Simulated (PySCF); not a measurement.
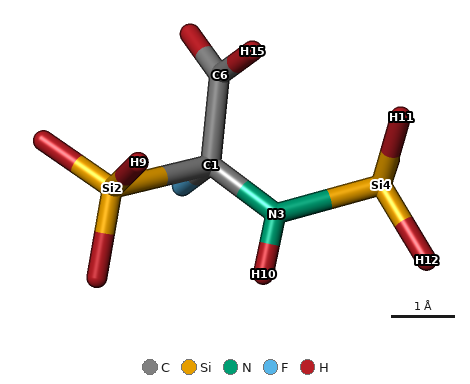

The structure as given in the input (stick view, seen at a tilt; atoms are numbered from 1 in the order of the input).

## C2H9FNSi2: geometry relaxation

- system: C2H9FNSi2, multiplicity 2, SMILES [CH2]C(F)([SiH3])N[SiH3]
- method: PBE0-D3(BJ)/def2-SVP geometry optimisation, gas phase (PySCF 2.14.0)

## Input file
```
{"job": {"xc": "PBE0", "basis": "def2-SVP", "d3": "d3bj", "grid": 2, "kind": "geom", "shake": 0.01}, "charge": 0, "multiplicity": 2}
C     -0.380404     0.266483    -0.324310
Si    -2.169558    -0.397288     0.225467
N      0.521975    -0.758254    -0.318082
Si     2.279110    -0.449932    -0.162570
F     -0.598221     0.750671    -1.664771
C     -0.157253     1.393394     0.560109
H     -3.096127     0.705258     0.059558
H     -2.499263    -1.514429    -0.647157
H     -1.989013    -0.827573     1.626069
H      0.252812    -1.542649    -0.865581
H      2.487279    -0.078049     1.241623
H      2.847363    -1.748384    -0.470512
H      2.703923     0.605008    -1.067816
H     -0.439691     2.386442     0.281666
H      0.226143     1.183930     1.540978
```

The first line tells a small driver script what to run in PySCF; the rest is the geometry in Å.

Machine: 1 CPU thread, shared host.

Run as:
```bash
OMP_NUM_THREADS=1 python <driver script> task.json out
```

## Log
```
step   0  E = -814.28397807  max force = 0.044268
step   1  E = -814.29294514  max force = 0.018317
step   2  E = -814.29371354  max force = 0.006117
step   3  E = -814.29450287  max force = 0.003610
step   4  E = -814.29457902  max force = 0.001062
step   5  E = -814.29459082  max force = 0.000832
step   6  E = -814.29460383  max force = 0.000469
step   7  E = -814.29460712  max force = 0.000250
optimisation converged
```

## Trajectory as extended XYZ (Å, eV, eV/Å), 8 frames, from step=0 to step=7
```
15
Properties=species:S:1:pos:R:3:forces:R:3 step=0 energy=-22157.79566
C    -0.3804    0.2665   -0.3243   -2.2764   0.6980  -0.9238
Si   -2.1696   -0.3973    0.2255    1.4553   0.4467  -0.0728
N     0.5220   -0.7582   -0.3181    2.1327  -0.0056   0.7283
Si    2.2791   -0.4499   -0.1626   -1.7211  -0.1833   0.2292
F    -0.5982    0.7507   -1.6648    0.0357   0.0089   0.4111
C    -0.1573    1.3934    0.5601    0.6346  -0.5481  -0.0313
H    -3.0961    0.7053    0.0596   -0.6809   0.4820   0.0242
H    -2.4993   -1.5144   -0.6472   -0.2897  -0.6572  -0.3983
H    -1.9890   -0.8276    1.6261   -0.2148  -0.1227   0.2895
H     0.2528   -1.5427   -0.8656   -0.3362  -0.8394  -0.4752
H     2.4873   -0.0780    1.2416    0.3800   0.1613   0.3857
H     2.8474   -1.7484   -0.4705    0.5529  -0.6274  -0.1784
H     2.7039    0.6050   -1.0678    0.4423   0.5122  -0.4196
H    -0.4397    2.3864    0.2817   -0.2858   0.6568  -0.2568
H     0.2261    1.1839    1.5410    0.1713   0.0177   0.6883
15
Properties=species:S:1:pos:R:3:forces:R:3 step=1 energy=-22158.03966
C    -0.4443    0.2705   -0.3048    0.9419   0.0798   0.1399
Si   -2.1872   -0.4158    0.1021   -0.2728  -0.0165   0.3941
N     0.5464   -0.7482   -0.2687   -0.6094  -0.2837  -0.1385
Si    2.2506   -0.4137   -0.1310    0.4312   0.0795   0.0539
F    -0.5611    0.8086   -1.5982   -0.1724   0.0488  -0.2788
C    -0.0515    1.3785    0.5952   -0.6390   0.1178  -0.0310
H    -3.2167    0.6569   -0.0207    0.0391   0.0066  -0.1169
H    -2.4955   -1.5469   -0.8247    0.0378   0.0011  -0.0212
H    -2.2061   -0.8944    1.5215    0.0392  -0.0486  -0.1048
H     0.2710   -1.5992   -0.7520    0.0954   0.0023   0.0329
H     2.6245   -0.0091    1.2607   -0.0370  -0.0321  -0.0351
H     2.9367   -1.6987   -0.4592   -0.0329  -0.0207   0.0032
H     2.7479    0.6501   -1.0569   -0.0408  -0.0013  -0.0121
H    -0.4213    2.3677    0.3108    0.1731   0.0580   0.1316
H     0.2098    1.1720    1.6353    0.0467   0.0091  -0.0172
15
Properties=species:S:1:pos:R:3:forces:R:3 step=2 energy=-22158.06057
C    -0.4397    0.3023   -0.3159    0.2077   0.2740  -0.0908
Si   -2.1733   -0.4301    0.1101   -0.1107   0.0839   0.1562
N     0.5440   -0.7240   -0.2714   -0.1952   0.1777  -0.0190
Si    2.2696   -0.4374   -0.1377    0.0910   0.0355  -0.0044
F    -0.5959    0.8153   -1.6236    0.0160  -0.0311  -0.0082
C    -0.1255    1.4306    0.5932    0.0630  -0.2974   0.3077
H    -3.2240    0.6156   -0.0524    0.0036  -0.0129  -0.0566
H    -2.4329   -1.5774   -0.8121    0.0101  -0.0178  -0.0127
H    -2.1788   -0.9041    1.5261    0.0173  -0.0358  -0.0220
H     0.2624   -1.5790   -0.7421    0.0033   0.0124   0.0217
H     2.6513   -0.0327    1.2488   -0.0274  -0.0002  -0.0033
H     2.9061   -1.7511   -0.4525   -0.0246   0.0005   0.0020
H     2.7889    0.6006   -1.0800   -0.0248   0.0005  -0.0001
H    -0.4117    2.4675    0.4019   -0.0864  -0.1618  -0.3146
H     0.1625    1.1822    1.6168    0.0571  -0.0277   0.0440
15
Properties=species:S:1:pos:R:3:forces:R:3 step=3 energy=-22158.08205
C    -0.4259    0.3014   -0.3083    0.0278  -0.1131   0.0203
Si   -2.1724   -0.4189    0.1176   -0.0109   0.0760   0.0202
N     0.5418   -0.7355   -0.2702    0.0057   0.1856  -0.0004
Si    2.2691   -0.4335   -0.1415   -0.0162  -0.0335  -0.0246
F    -0.5821    0.8224   -1.6150    0.0558   0.0080   0.1255
C    -0.1169    1.4108    0.6165   -0.0404  -0.0892  -0.0543
H    -3.2121    0.6352   -0.0565   -0.0073  -0.0123  -0.0222
H    -2.4307   -1.5592   -0.8149   -0.0065  -0.0172  -0.0023
H    -2.1833   -0.9080    1.5267    0.0074  -0.0164   0.0086
H     0.2606   -1.5880   -0.7442   -0.0163   0.0119  -0.0037
H     2.6457   -0.0307    1.2457   -0.0067   0.0055   0.0080
H     2.9101   -1.7432   -0.4626    0.0027   0.0037   0.0019
H     2.7696    0.6128   -1.0840   -0.0120  -0.0003   0.0029
H    -0.4361    2.4193    0.3501    0.0121   0.0120  -0.0215
H     0.1654    1.1934    1.6499    0.0047  -0.0207  -0.0585
15
Properties=species:S:1:pos:R:3:forces:R:3 step=4 energy=-22158.08412
C    -0.4283    0.2979   -0.3043    0.0532  -0.0546  -0.0140
Si   -2.1781   -0.4175    0.1192    0.0065   0.0228   0.0044
N     0.5441   -0.7303   -0.2693   -0.0176  -0.0087  -0.0044
Si    2.2709   -0.4320   -0.1430   -0.0144   0.0052  -0.0053
F    -0.5759    0.8263   -1.6057   -0.0174   0.0146  -0.0104
C    -0.1164    1.4040    0.6161   -0.0432   0.0383   0.0457
H    -3.2181    0.6348   -0.0634    0.0030  -0.0048  -0.0129
H    -2.4358   -1.5612   -0.8108   -0.0049  -0.0074   0.0039
H    -2.1915   -0.9064    1.5291    0.0038  -0.0023  -0.0013
H     0.2623   -1.5817   -0.7448    0.0030  -0.0115  -0.0021
H     2.6466   -0.0293    1.2449    0.0021   0.0018   0.0010
H     2.9120   -1.7410   -0.4656   -0.0031   0.0025   0.0002
H     2.7676    0.6162   -1.0849    0.0022   0.0013   0.0001
H    -0.4281    2.4140    0.3457    0.0158   0.0054   0.0008
H     0.1717    1.1846    1.6461    0.0111  -0.0026  -0.0055
15
Properties=species:S:1:pos:R:3:forces:R:3 step=5 energy=-22158.08445
C    -0.4258    0.2921   -0.3026   -0.0123  -0.0364  -0.0184
Si   -2.1794   -0.4146    0.1182    0.0015   0.0040  -0.0017
N     0.5418   -0.7393   -0.2679    0.0137   0.0111   0.0076
Si    2.2659   -0.4265   -0.1452    0.0146  -0.0138  -0.0023
F    -0.5707    0.8238   -1.6029   -0.0136   0.0138  -0.0218
C    -0.1127    1.3961    0.6204   -0.0184   0.0222   0.0428
H    -3.2144    0.6408   -0.0727    0.0014  -0.0014  -0.0057
H    -2.4406   -1.5607   -0.8085   -0.0015  -0.0027   0.0048
H    -2.1974   -0.9008    1.5290   -0.0003   0.0025  -0.0003
H     0.2622   -1.5913   -0.7439   -0.0073   0.0058   0.0000
H     2.6405   -0.0190    1.2417    0.0029  -0.0014  -0.0020
H     2.9170   -1.7303   -0.4678    0.0049  -0.0006  -0.0006
H     2.7517    0.6252   -1.0889    0.0006   0.0002  -0.0003
H    -0.4128    2.4100    0.3516    0.0071  -0.0035  -0.0070
H     0.1778    1.1726    1.6486    0.0067   0.0003   0.0047
15
Properties=species:S:1:pos:R:3:forces:R:3 step=6 energy=-22158.08480
C    -0.4263    0.2949   -0.3009   -0.0241   0.0040   0.0074
Si   -2.1787   -0.4152    0.1179    0.0018  -0.0092  -0.0077
N     0.5432   -0.7343   -0.2680    0.0118  -0.0029  -0.0047
Si    2.2692   -0.4294   -0.1487    0.0020   0.0012  -0.0001
F    -0.5744    0.8296   -1.6004    0.0053   0.0077  -0.0020
C    -0.1200    1.3982    0.6270    0.0018  -0.0070   0.0017
H    -3.2155    0.6365   -0.0821   -0.0009   0.0016   0.0016
H    -2.4360   -1.5661   -0.8043    0.0016  -0.0002   0.0039
H    -2.1980   -0.8974    1.5299   -0.0047   0.0057   0.0026
H     0.2614   -1.5860   -0.7436   -0.0009   0.0028   0.0017
H     2.6488   -0.0227    1.2371    0.0001  -0.0004  -0.0017
H     2.9141   -1.7362   -0.4717    0.0013  -0.0010  -0.0014
H     2.7578    0.6197   -1.0939    0.0013   0.0000  -0.0002
H    -0.4168    2.4128    0.3571    0.0013  -0.0015  -0.0034
H     0.1743    1.1738    1.6539    0.0024  -0.0007   0.0025
15
Properties=species:S:1:pos:R:3:forces:R:3 step=7 energy=-22158.08489
C    -0.4269    0.2944   -0.2989   -0.0128   0.0128   0.0070
Si   -2.1800   -0.4153    0.1177    0.0034  -0.0102  -0.0072
N     0.5437   -0.7339   -0.2680    0.0053  -0.0074  -0.0032
Si    2.2701   -0.4289   -0.1516   -0.0012   0.0029  -0.0006
F    -0.5740    0.8326   -1.5974    0.0018   0.0028   0.0018
C    -0.1211    1.3963    0.6311    0.0056  -0.0080  -0.0036
H    -3.2161    0.6360   -0.0879    0.0001   0.0017   0.0023
H    -2.4358   -1.5691   -0.8013    0.0024  -0.0001   0.0019
H    -2.2029   -0.8933    1.5311   -0.0034   0.0054   0.0020
H     0.2616   -1.5853   -0.7438    0.0005   0.0008   0.0005
H     2.6521   -0.0222    1.2335   -0.0005  -0.0003  -0.0006
H     2.9146   -1.7356   -0.4758   -0.0004  -0.0003  -0.0013
H     2.7573    0.6203   -1.0974    0.0004  -0.0003  -0.0003
H    -0.4146    2.4116    0.3608   -0.0005   0.0001   0.0007
H     0.1751    1.1707    1.6573   -0.0007   0.0002   0.0006
```

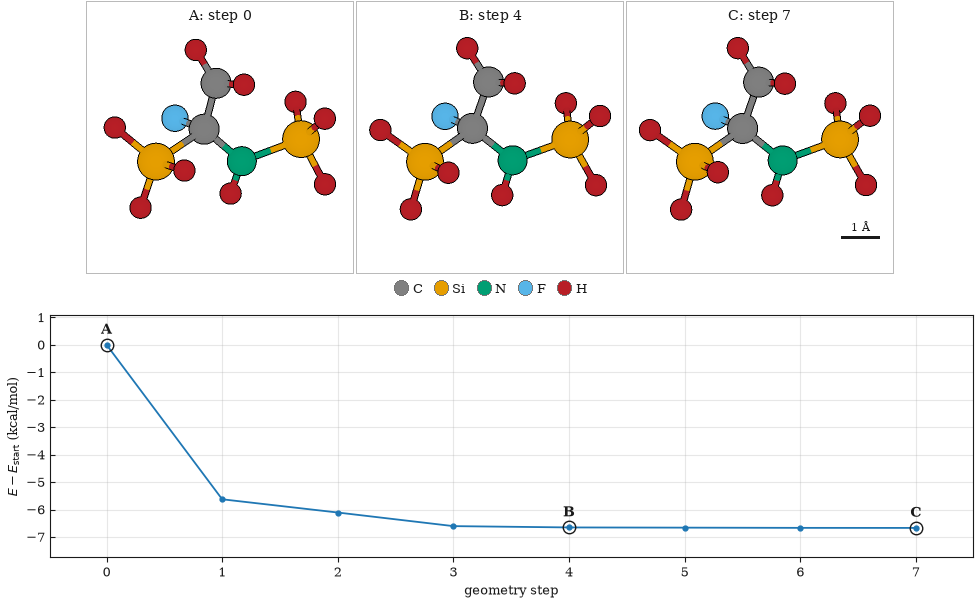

Frames of the relaxation (ball-and-stick view, seen at a tilt) above the curves, on which the letters mark them (steps are counted from 0).

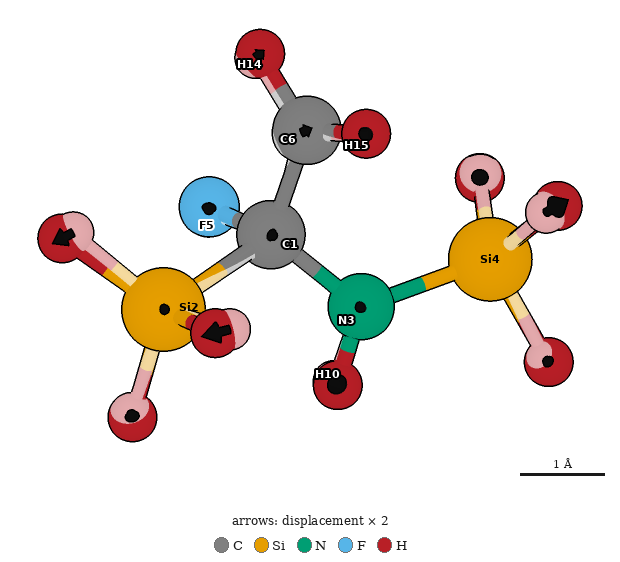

Start (faint) and end (solid) with the displacements as black arrows, magnified 2 times (ball-and-stick view, seen at a tilt). The two geometries are laid on each other by the best rigid fit. H11 moves most after the best rigid fit: 0.21 Å. Largest moves by element: H 0.21 Å, F 0.08 Å, C 0.08 Å, N 0.06 Å, Si 0.05 Å. Among the contacts that change: C1–Si2 1.986 → 1.937 Å, C1–N3 1.365 → 1.414 Å, Si2–H8 1.455 → 1.497 Å, Si2–H7 1.450 → 1.490 Å. Among the angles that change: N3–C1–C6 118.6° → 112.8°, Si2–C1–C6 103.3° → 109.0°, N3–Si4–H11 105.4° → 111.1°. Over 7 geometry steps the energy falls by 6.67 kcal/mol. Largest force component: 2.3 eV/Å at the start, 0.013 eV/Å at the end. (Atoms are counted from 1 in the order of the input.)

## Summary

| quantity | value |
| --- | --- |
| outcome | converged |
| total energy | −814.294607 hartree |
| ⟨S²⟩ | 0.755 |
| dipole moment | 1.26 D |
| point group | C1 |
| wall time | 1.9 min |
| peak memory | 0.79 GiB |

Hardware used: one thread of AMD EPYC 7R43. The machine was shared with other jobs.
